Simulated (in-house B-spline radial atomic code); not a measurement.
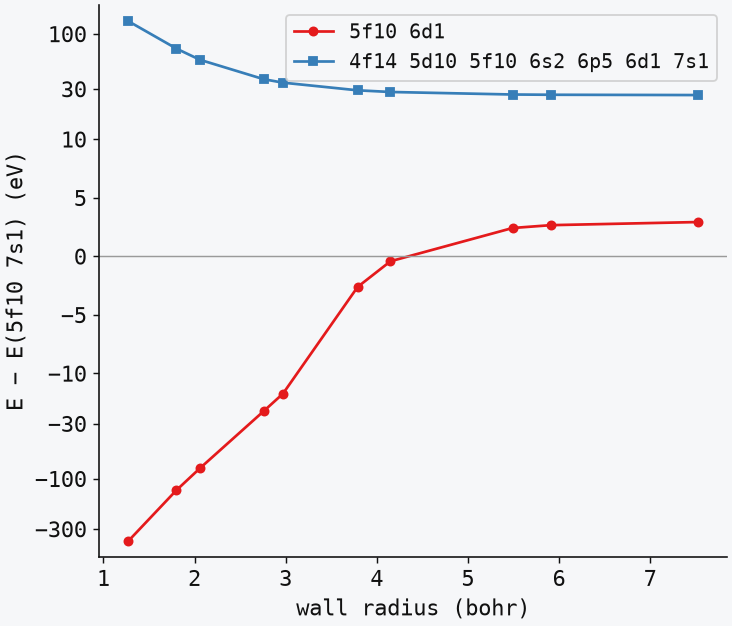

The Cf⁺ ion in the configuration [Rn] 5f10 7s1 (open shells shared over both j by 2j + 1). It is put inside a hard spherical wall of varying radius. All numbers are computed, not measured: Dirac-Coulomb LDA (Slater, VWN5), spherical fractional occupations, Fermi nucleus, hard spherical wall, basis-set limit (an in-house B-spline radial code). The plot shows the energy of other fillings against the starting one at the same radius, on a scale that is linear within ±10 eV and logarithmic beyond.

Does confinement change the order of these fillings?

Answer. Against 5f10 7s1: 5f10 6d1 lies 2.93 eV above it at 7.53 bohr and crosses it between 5.49 and 4.15 bohr, ending at −392.8 eV at 1.27 bohr; 4f14 5d10 5f10 6s2 6p5 6d1 7s1 lies 26.3 eV above it at 7.53 bohr and never crosses it, ending at 132.7 eV at 1.27 bohr. At the tightest wall the lowest of the fillings run is 5f10 6d1; others weren't tried.

Cost: 30 timed runs behind this needed 1.4 to 2 s of wall time each (median 1.7 s), on one thread (processor not recorded).
